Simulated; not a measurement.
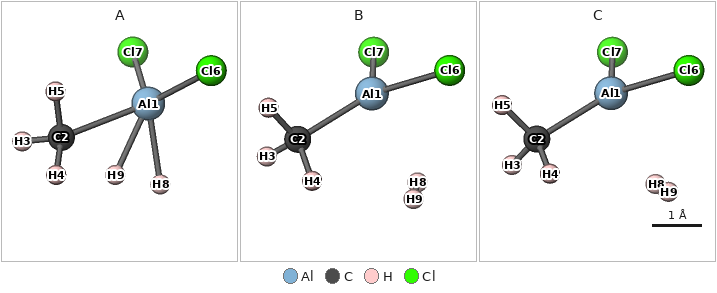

3 geometries from a converged minimum-energy path of CH5AlCl2, made up at the start of CH3AlCl2 and H2, shuffled. The picture is a ball-and-stick view, seen from a free direction.

The calculation used an electronic-structure code, RKS B3LYP-D4/def2-SVP. Set-up: 9 movable images; climbing image; force threshold 0.05 eV/Å; iteration limit 60; starting path through a guess of the saddle point.

Which frame is the transition state?

A. In order along the path, whose images run from 0 to 10: C (image 0, 0.0 kJ/mol), B (image 1, +0.8 kJ/mol), A (image 5, +133.8 kJ/mol). Breaking: Al1–C2 (1.93 → 2.10 at the top → 2.99 Å), H8–H9 (0.76 → 1.08 at the top → 2.62 Å). Forming: Al1–H8 (2.41 → 1.73 at the top → 1.56 Å), C2–H9 (3.16 → 1.50 at the top → 1.10 Å).

Limits of the set-up: the start holds two separate molecules, 2.4 Å apart at their closest, whose relative position is a soft coordinate.

Cost: 3.6 min on 2 threads of Arm Neoverse V1, with other jobs on the host, peak memory 0.19 GiB.
